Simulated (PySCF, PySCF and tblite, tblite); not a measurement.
# C₄H₄N₂: conformers and averaged spectra, part 2 of 2

PySCF and tblite. Atoms count from 0.

## 8. Single-point energy, conformer 2: PBE0/def2-TZVP

The job: settings as JSON, then the geometry in Å.

```
{"job": {"xc": "PBE0", "basis": "def2-TZVP", "kind": "sp"}, "charge": 0, "multiplicity": 1}
N     -1.979225     1.862953    -0.126915
C     -1.443581     0.838094    -0.113305
C     -0.759795    -0.449232    -0.077715
C      0.683709    -0.355211     0.437320
C      1.564285     0.395308    -0.449865
N      2.256172     0.984531    -1.165093
H     -0.778790    -0.887294    -1.088001
H     -1.331189    -1.125494     0.577099
H      1.091837    -1.371744     0.549913
H      0.705461     0.112744     1.434034
```

Standard output:

```text
coarse grid: 8952 points
cycle   1  E = -264.0073084757  dE =  7.250e-01  |g| = 5.787e-01  |ddm| = 2.558e+00
cycle   2  E = -263.6372056534  dE =  3.701e-01  |g| = 1.419e+00  |ddm| = 1.988e+00
cycle   3  E = -264.0911335731  dE = -4.539e-01  |g| = 7.421e-02  |ddm| = 1.402e+00
cycle   4  E = -264.0922690024  dE = -1.135e-03  |g| = 3.629e-02  |ddm| = 1.412e-01
cycle   5  E = -264.0925904644  dE = -3.215e-04  |g| = 4.104e-03  |ddm| = 2.971e-02
cycle   6  E = -264.0925937560  dE = -3.292e-06  |g| = 1.766e-03  |ddm| = 3.946e-03
final grid: 88304 points
cycle   7  E = -264.0798602673  dE = -4.207e-05  |g| = 6.526e-03  |ddm| = 7.639e-02
cycle   8  E = -264.0798591832  dE =  1.084e-06  |g| = 6.784e-03  |ddm| = 1.092e-02
cycle   9  E = -264.0798699820  dE = -1.080e-05  |g| = 1.069e-03  |ddm| = 4.583e-03
cycle  10  E = -264.0798701492  dE = -1.672e-07  |g| = 6.277e-04  |ddm| = 1.264e-03
cycle  11  E = -264.0798702294  dE = -8.019e-08  |g| = 1.025e-04  |ddm| = 4.020e-04
cycle  12  E = -264.0798702316  dE = -2.208e-09  |g| = 3.693e-05  |ddm| = 9.891e-05
cycle  13  E = -264.0798702318  dE = -2.208e-10  |g| = 1.858e-05  |ddm| = 3.586e-05
converged SCF energy = -264.0798702318
```

It took 6.2 s on 1 thread of Arm Neoverse V2, shared host; peak memory 0.85 GiB.

In short: HOMO -9.71 eV, LUMO -0.25 eV; dipole 5.76 D.

## 9. Couplings, conformer 1: B3LYP/pcSseg-1+pcJ-1

The job: settings as JSON, then the geometry in Å.

```
{"job": {"xc": "B3LYP", "basis": {"default": "pcSseg-1", "H": "pcJ-1"}, "nuclei": ["H", "F", "P", "Si", "B"], "kind": "j"}, "charge": 0, "multiplicity": 1}
N      2.914658    -0.501576     0.357224
C      1.866382    -0.027584     0.236917
C      0.535679     0.545402     0.082402
C     -0.533935    -0.544433    -0.086478
C     -1.864536     0.028514    -0.242001
N     -2.912780     0.502410    -0.363091
H      0.538821     1.217945    -0.789515
H      0.312985     1.167936     0.962938
H     -0.537594    -1.216574     0.785717
H     -0.310796    -1.167386    -0.966639
```

Standard output:

```text
coarse grid: 8952 points
cycle   1  E = -264.1537510367  dE =  6.942e-01  |g| = 5.867e-01  |ddm| = 2.838e+00
cycle   2  E = -263.7297000959  dE =  4.241e-01  |g| = 1.493e+00  |ddm| = 1.841e+00
cycle   3  E = -264.2385952125  dE = -5.089e-01  |g| = 8.652e-02  |ddm| = 1.269e+00
cycle   4  E = -264.2401931445  dE = -1.598e-03  |g| = 3.717e-02  |ddm| = 1.034e-01
cycle   5  E = -264.2405246434  dE = -3.315e-04  |g| = 8.234e-03  |ddm| = 3.296e-02
cycle   6  E = -264.2405404591  dE = -1.582e-05  |g| = 1.041e-03  |ddm| = 6.655e-03
cycle   7  E = -264.2405406953  dE = -2.363e-07  |g| = 2.153e-04  |ddm| = 8.730e-04
final grid: 88304 points
cycle   8  E = -264.2872451586  dE = -2.270e-05  |g| = 3.924e-03  |ddm| = 1.740e-02
cycle   9  E = -264.2872440674  dE =  1.091e-06  |g| = 4.461e-03  |ddm| = 6.243e-03
cycle  10  E = -264.2872485828  dE = -4.515e-06  |g| = 1.472e-03  |ddm| = 3.431e-03
cycle  11  E = -264.2872490332  dE = -4.504e-07  |g| = 3.150e-04  |ddm| = 1.195e-03
cycle  12  E = -264.2872490531  dE = -1.987e-08  |g| = 6.148e-05  |ddm| = 2.088e-04
cycle  13  E = -264.2872490539  dE = -8.342e-10  |g| = 1.954e-05  |ddm| = 5.243e-05
converged SCF energy = -264.2872490539

Indirect spin-spin couplings (Hz)
  i      j    bonds     total        FC       PSO       DSO        SD
  6 H    7 H    2    -19.489   -19.433     2.058    -2.114         -
  6 H    8 H    3     15.872    16.220     2.447    -2.795         -
  6 H    9 H    3      4.529     4.606     0.399    -0.476         -
  7 H    8 H    3      4.546     4.623     0.398    -0.474         -
  7 H    9 H    3     15.859    16.207     2.447    -2.795         -
  8 H    9 H    2    -19.489   -19.433     2.058    -2.114         -
```

It took 5.8 s on 1 thread of Arm Neoverse V2, shared host; peak memory 0.68 GiB.

This run: HOMO -9.60 eV, LUMO -0.33 eV; dipole 0.00 D.

## 10. Couplings, conformer 2: B3LYP/pcSseg-1+pcJ-1

The job: settings as JSON, then the geometry in Å.

```
{"job": {"xc": "B3LYP", "basis": {"default": "pcSseg-1", "H": "pcJ-1"}, "nuclei": ["H", "F", "P", "Si", "B"], "kind": "j"}, "charge": 0, "multiplicity": 1}
N     -1.979225     1.862953    -0.126915
C     -1.443581     0.838094    -0.113305
C     -0.759795    -0.449232    -0.077715
C      0.683709    -0.355211     0.437320
C      1.564285     0.395308    -0.449865
N      2.256172     0.984531    -1.165093
H     -0.778790    -0.887294    -1.088001
H     -1.331189    -1.125494     0.577099
H      1.091837    -1.371744     0.549913
H      0.705461     0.112744     1.434034
```

Standard output:

```text
coarse grid: 8952 points
cycle   1  E = -264.1480998129  dE =  6.976e-01  |g| = 5.965e-01  |ddm| = 2.780e+00
cycle   2  E = -263.6973728794  dE =  4.507e-01  |g| = 1.534e+00  |ddm| = 1.787e+00
cycle   3  E = -264.2365781948  dE = -5.392e-01  |g| = 9.272e-02  |ddm| = 1.240e+00
cycle   4  E = -264.2385036792  dE = -1.925e-03  |g| = 3.783e-02  |ddm| = 1.167e-01
cycle   5  E = -264.2388481925  dE = -3.445e-04  |g| = 7.151e-03  |ddm| = 3.277e-02
cycle   6  E = -264.2388596724  dE = -1.148e-05  |g| = 1.623e-03  |ddm| = 6.243e-03
cycle   7  E = -264.2388602730  dE = -6.005e-07  |g| = 2.786e-04  |ddm| = 1.516e-03
final grid: 88304 points
cycle   8  E = -264.2855687073  dE = -2.265e-05  |g| = 3.948e-03  |ddm| = 1.765e-02
cycle   9  E = -264.2855676523  dE =  1.055e-06  |g| = 4.481e-03  |ddm| = 6.404e-03
cycle  10  E = -264.2855722786  dE = -4.626e-06  |g| = 1.369e-03  |ddm| = 3.421e-03
cycle  11  E = -264.2855726632  dE = -3.846e-07  |g| = 3.269e-04  |ddm| = 1.077e-03
cycle  12  E = -264.2855726843  dE = -2.116e-08  |g| = 6.823e-05  |ddm| = 2.123e-04
cycle  13  E = -264.2855726854  dE = -1.063e-09  |g| = 1.961e-05  |ddm| = 6.390e-05
cycle  14  E = -264.2855726854  dE = -4.218e-11  |g| = 1.401e-05  |ddm| = 2.020e-05
converged SCF energy = -264.2855726854

Indirect spin-spin couplings (Hz)
  i      j    bonds     total        FC       PSO       DSO        SD
  6 H    7 H    2    -19.356   -19.277     2.124    -2.203         -
  6 H    8 H    3      3.465     3.545     0.442    -0.522         -
  6 H    9 H    3     15.796    16.142     2.447    -2.794         -
  7 H    8 H    3      5.504     5.525     0.148    -0.169         -
  7 H    9 H    3      3.468     3.548     0.442    -0.522         -
  8 H    9 H    2    -19.349   -19.270     2.125    -2.204         -
```

It took 6 s on 1 thread of Arm Neoverse V2, shared host; peak memory 0.68 GiB.

This run: HOMO -9.48 eV, LUMO -0.47 eV; dipole 5.69 D.

## 11. The ensemble: properties at PBE0/pcSseg-1

The job: settings as JSON, then the geometry in Å.

```
{"job": {"study": "conf", "smiles": "N#CCCC#N", "search": {"seed": 6707, "n_embed": 90, "ff_keep": 14, "window": 4.0, "nmax": 7, "temps": [220, 260, 298.15, 340, 380], "t_ref": 298.15, "order": 0.002, "geom": true}, "level": {"nmr": {"xc": "PBE0", "basis": "pcSseg-1"}, "sp": {"xc": "PBE0", "basis": "def2-TZVP"}, "j": {"xc": "B3LYP", "basis": {"default": "pcSseg-1", "H": "pcJ-1"}, "nuclei": ["H", "F", "P", "Si", "B"], "top": 4}}, "kind": "conf"}, "charge": 0, "multiplicity": 1}
N      2.914658    -0.501576     0.357224
C      1.866382    -0.027584     0.236917
C      0.535679     0.545402     0.082402
C     -0.533935    -0.544433    -0.086478
C     -1.864536     0.028514    -0.242001
N     -2.912780     0.502410    -0.363091
H      0.538821     1.217945    -0.789515
H      0.312985     1.167936     0.962938
H     -0.537594    -1.216574     0.785717
H     -0.310796    -1.167386    -0.966639
```

Standard output:

```text
conformer  sym    E(xTB)   E(DFT)   G(298.15 K)  weight  dipole/D
    1     C2h     0.000    0.000    0.000   0.7353    0.003
    2     C2      0.777    1.030    0.605   0.2646    5.762

mean shielding (ppm) by class
class atoms           220 K      260 K   298.15 K      340 K      380 K
  0 N  0,5          -45.728    -45.822    -45.902    -45.978     -46.04
  1 C  1,4           63.012     63.015     63.017     63.019     63.021
  2 C  2,3           168.51    168.486    168.466    168.446     168.43
  3 H  6,7,8         28.934     28.939     28.944     28.948     28.951
```

The search (ETKDG and KDG, MMFF94s, GFN2-xTB) embedded 90 structures, kept 2 distinct ones after the force field and 2 after xTB; 2 were carried on (window 4.0 kcal/mol at the search's own energies). Energies: PBE0/def2-TZVP with D3(BJ).

The conformers at 298 K:

```tsv
no.	group	mirror pair	ΔE xTB	ΔE DFT	ΔG	weight (%)	μ (D)	C1–C2–C3–C4 (°)	A, B, C (GHz)
1	C2h	no	0.00	0.00	0.00	73.5	0.00	-180	25.80, 1.48, 1.43
2	C2	yes	0.78	1.03	0.60	26.5	5.76	-66	7.02, 2.33, 1.87
```

Energies in kcal/mol. ΔG holds xTB vibrations and rotation, symmetry numbers and mirror pairs.

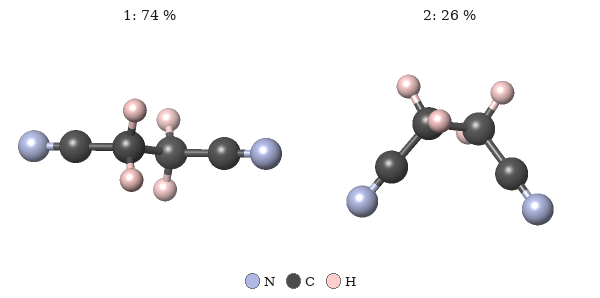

The conformers with their weights.

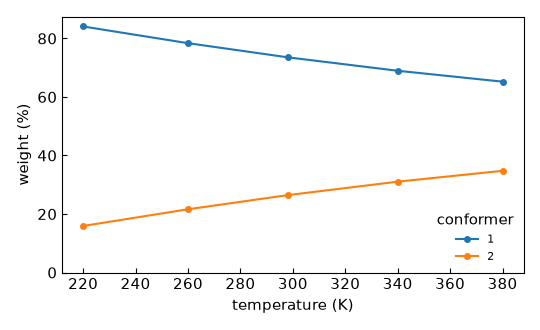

Weights against temperature.

Other ways of weighting, at the same temperature:

```tsv
scheme	1	2	mean μ (D)
DFT free energy	74	26	1.53
DFT energy, symmetry counted	74	26	1.50
DFT energy alone	85	15	0.86
xTB energy, symmetry counted	65	35	2.02
xTB free energy	64	36	2.05
lowest conformer only	100	0	0.00
equal weights	50	50	2.88
conformers found from three starts alone	0	100	5.76
```

Shifts against references run at the same level (¹³C TMS 184.4, ¹⁵N NH3 265.7, ¹H TMS 31.27 ppm of shielding), by class of atoms, at 298 K:

```tsv
atoms	environment	no. 1	no. 2	average
C1, C4	nitrile carbon	121.4	121.4	121.4
C2, C3	sp3 CH2 α to a nitrile	15.8	16.3	15.9
H6, H7, H8, H9	hydrogen on an sp3 CH2 α to a nitrile	2.35	2.26	2.32
N0, N5	nitrile nitrogen	311.1	312.8	311.6
```

Couplings (Hz, B3LYP/pcSseg-1+pcJ-1; one pair named for each class), from conformers that hold 100 % of the weight:

```tsv
pair	bonds	no. 1	no. 2	average
H6–H7	2	-19.5	-19.4	-19.4
H6–H8	3	15.9	3.5	12.6
H6–H9	3	4.5	10.7	6.2
```

## 12. Summary of results

What follows sums up all 2 parts.

| quantity | value |
| --- | --- |
| conformers | 2; the first in weight is no. 1 (C2h), 74 % at 298 K |
| root-mean-square dipole | 2.96 D |
| averaged ¹³C shifts (PBE0/pcSseg-1) | 121.4, 15.9 ppm |
| averaged ¹H shifts (PBE0/pcSseg-1) | 2.32 ppm |

At 298 K conformer 1 holds 74 % of the ensemble (84 % at 220 K, 65 % at 380 K). Among conformers over 5 %, H6, H7, H8, H9 differ by 0.09 ppm, while the average moves by 0.02 ppm from 220 to 380 K. Among vicinal couplings, H6–H8 differs most between the conformers listed (15.9 for no. 1, 3.5 for no. 2; average 12.6 Hz).
